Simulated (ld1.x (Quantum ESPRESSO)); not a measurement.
**A TM potential for Pt, from input to tests**

Do these settings give a usable potential? It is generated, then checked for transferability, scattering, ghosts and hardness.

Program: ld1.x (Quantum ESPRESSO) 7.5. Reference atom: PBE, scalar-relativistic, spherical and spin-unpolarised. All values are calculated.

### 1 The design

Typed settings, in words:

```
element                        : platinum (Pt, Z = 78)
type                           : norm-conserving Troullier–Martins (Kleinman–Bylander form)
frozen core                    : [Kr] 4d10 4f14
valence charge                 : 18
reference configuration        : 5s2 5p6 5d9 6s1 6p0
partial waves                  : 5p (bound): rc 1.45 bohr; 5d (bound): rc 1.80 bohr; 5s (bound): rc 1.10 bohr
occupied shells without a wave : 6s
local potential                : the s channel
core correction                : a·sin(br)/r model core inside 0.60 bohr
```

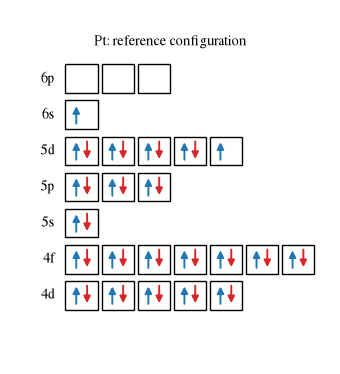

The outer shells as boxes. The arrows follow Hund's rule for the drawing; the calculation itself is spin-unpolarised.

### 2 The generation run

Pt.in reads:

```
 &input
   title='Pt', zed=78., rel=1, dft='PBE', iswitch=3,
   config='[Xe] 4f14 5d9 6s1 6p0',
   nld=3, rlderiv=1.95, eminld=-9.0, emaxld=5.0, deld=0.04
 /
 &inputp
   pseudotype=2, tm=.true., lloc=0,
   nlcc=.true., rcore=0.60,
   file_pseudopw='Pt.UPF', file_wfcaegen='ae.wfc', file_wfcncgen='nc.wfc', file_beta='beta', file_chi='chi'
 /
3
5P  2  1   6.00   0.00  1.45  1.45  0.0
5D  3  2   9.00   0.00  1.80  1.80  0.0
5S  1  0   2.00   0.00  1.10  1.10  0.0
 &test
   configts(1)='5s2 5p6 5d9 6s1 6p0'
 /
```

Launch:

```console
$ ld1.x < Pt.in > Pt.out
```

Output in Pt.out (without the banner and most projector matrices):

```text
     Program LD1 v.7.5
     --------------------------- All-electron run ----------------------------

     Pt
     scalar relativistic calculation

     atomic number is 78.00
     dft =PBE   lsd =0 sic =0 latt =0  beta=0.20 tr2=1.0E-14
     Exchange-correlation= PBE
                           (   1   4   3   4   0   0   0)
     mesh =1277 r(mesh) =  98.81913 a.u. xmin = -7.00 dx = 0.01250
     1 Ry =  13.60569312 eV, c = 137.03599908

     n l     nl                  e(Ry)          e(Ha)          e(eV)
     1 0     1S 1( 2.00)     -5765.1789     -2882.5894    -78439.2542
     2 0     2S 1( 2.00)     -1012.7710      -506.3855    -13779.4512
     2 1     2P 1( 6.00)      -877.5779      -438.7889    -11940.0552
     3 0     3S 1( 2.00)      -237.8928      -118.9464     -3236.6959
     3 1     3P 1( 6.00)      -198.5305       -99.2653     -2701.1453
     4 0     4S 1( 2.00)       -51.1201       -25.5601      -695.5248
     4 1     4P 1( 6.00)       -38.2145       -19.1072      -519.9347
     3 2     3D 1(10.00)      -155.8883       -77.9441     -2120.9682
     5 0     5S 1( 2.00)        -7.4835        -3.7418      -101.8186
     5 1     5P 1( 6.00)        -4.1173        -2.0586       -56.0182
     4 2     4D 1(10.00)       -22.5518       -11.2759      -306.8335
     4 3     4F 1(14.00)        -5.1506        -2.5753       -70.0775
     5 2     5D 1( 9.00)        -0.4514        -0.2257        -6.1410
     6 0     6S 1( 1.00)        -0.4159        -0.2080        -5.6590
     6 1     6P 1( 0.00)        -0.0618        -0.0309        -0.8404

     final scf error:  8.4E-15 reached in  33 iterations

     Etot =  -36827.040744 Ry,  -18413.520372 Ha, -501057.414987 eV

     Ekin =   41083.472486 Ry,   20541.736243 Ha,  558969.119073 eV
     Encl =  -91527.342179 Ry,  -45763.671089 Ha,-1245292.930048 eV
     Eh   =   14325.193858 Ry,    7162.596929 Ha,  194904.191556 eV
     Exc  =    -708.364909 Ry,    -354.182454 Ha,   -9637.795568 eV

     normalization and overlap integrals

     s(1S/1S) =  1.000000  <r> =   0.0171  <r2> =    0.0004  r(max) =   0.0106
     s(2S/2S) =  1.000000  <r> =   0.0723  <r2> =    0.0062  r(max) =   0.0612
     s(2P/2P) =  1.000000  <r> =   0.0652  <r2> =    0.0052  r(max) =   0.0507
     s(3S/3S) =  1.000000  <r> =   0.1871  <r2> =    0.0400  r(max) =   0.1726
     s(3P/3P) =  1.000000  <r> =   0.1882  <r2> =    0.0411  r(max) =   0.1726
     s(4S/4S) =  1.000000  <r> =   0.4150  <r2> =    0.1944  r(max) =   0.3890
     s(4P/4P) =  1.000000  <r> =   0.4419  <r2> =    0.2219  r(max) =   0.4089
     s(3D/3D) =  1.000000  <r> =   0.1704  <r2> =    0.0340  r(max) =   0.1396
     s(5S/5S) =  1.000000  <r> =   0.9525  <r2> =    1.0184  r(max) =   0.8657
     s(5P/5P) =  1.000000  <r> =   1.1047  <r2> =    1.3824  r(max) =   0.9810
     s(4D/4D) =  1.000000  <r> =   0.4682  <r2> =    0.2534  r(max) =   0.4193
     s(4F/4F) =  1.000000  <r> =   0.5162  <r2> =    0.3247  r(max) =   0.3842
     s(5D/5D) =  1.000000  <r> =   1.6991  <r2> =    3.5189  r(max) =   1.2596
     s(6S/6S) =  1.000000  <r> =   2.9330  <r2> =    9.9362  r(max) =   2.3828
     s(6P/6P) =  1.000000  <r> =   5.0579  <r2> =   31.0052  r(max) =   3.6906

     ------------------------ End of All-electron run ------------------------

     --------------------- Generating NC pseudopotential ---------------------

      Generating local pot.: lloc=0, matching radius rcloc =   1.1000

      Computing core charge for nlcc:

       r > 0.60 : true rho core
       r < 0.60 : rho core = a sin(br)/r    a= 128.56  b=   4.28

      Integrated core pseudo-charge :  27.21

      Wfc   5P  rcut= 1.445  Using Troullier-Martins method

      Wfc   5D  rcut= 1.810  Using Troullier-Martins method

     ------------------- End of pseudopotential generation -------------------

     [... the all-electron block is printed once more ...]


     Computing logarithmic derivative in   1.93878
     Computing logarithmic derivative in   1.93878
     Computing the partial wave expansion
       no projector for channel:   0
     R is outside the sphere for l=    1 j= 0.00
     R is outside the sphere for l=    2 j= 0.00

     ---------------------- Testing the pseudopotential ----------------------

     Pt
     scalar relativistic calculation

     atomic number is 78.00   valence charge is 18.00
     dft =PBE   lsd =0 sic =0 latt =0  beta=0.20 tr2=1.0E-14
     mesh =1277 r(mesh) =  98.81913 xmin = -7.00 dx = 0.01250

     n l     nl             e AE (Ry)        e PS (Ry)    De AE-PS (Ry)
     1 0     5S   1( 2.00)       -7.48353       -7.48363        0.00010
     2 1     5P   1( 6.00)       -4.11726       -4.11728        0.00002
     3 2     5D   1( 9.00)       -0.45135       -0.45136        0.00000
     2 0     6S   1( 1.00)       -0.41593       -0.42941        0.01349  !
     3 1     6P   1( 0.00)       -0.06177       -0.06329        0.00153

     eps = 6.1E-16  iter = 13

     Etot =  -36827.040744 Ry,  -18413.520372 Ha, -501057.414987 eV
     Etotps =  -344.297841 Ry,    -172.148921 Ha,   -4684.410774 eV

     Ekin =      75.931505 Ry,      37.965753 Ha,    1033.100757 eV
     Encl =    -496.973535 Ry,    -248.486767 Ha,   -6761.669402 eV
     Ehrt =     202.968402 Ry,     101.484201 Ha,    2761.525790 eV
     Ecxc =    -132.361117 Ry,     -66.180558 Ha,   -1800.864734 eV
     (Ecc =    -102.398229 Ry,     -51.199115 Ha,   -1393.198881 eV)
     Epseu=       6.136903 Ry,       3.068451 Ha,      83.496814 eV

     ---------------------- End of pseudopotential test ----------------------
```

Run time: 4.3 s. Hardware: 1 thread of Intel Xeon 6975P-C, shared host. (Generation and the later configuration tests together.)

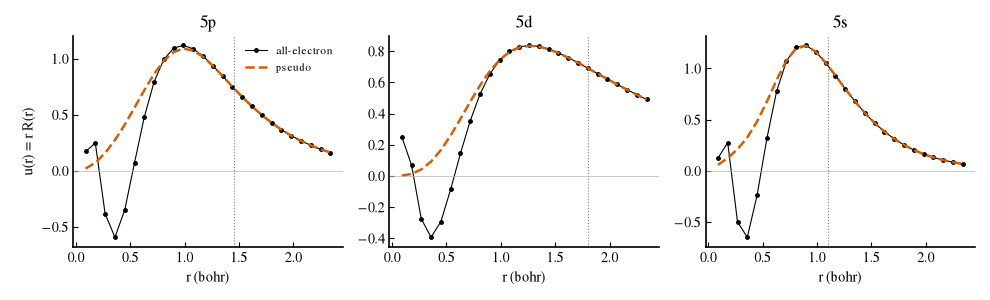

Bound waves of the atom and their pseudo partners (5p, 5d, 5s), with the matching radii dotted. The curves join 26 sampled radii, too few to resolve the innermost nodes.

[end of part 1 of 2]
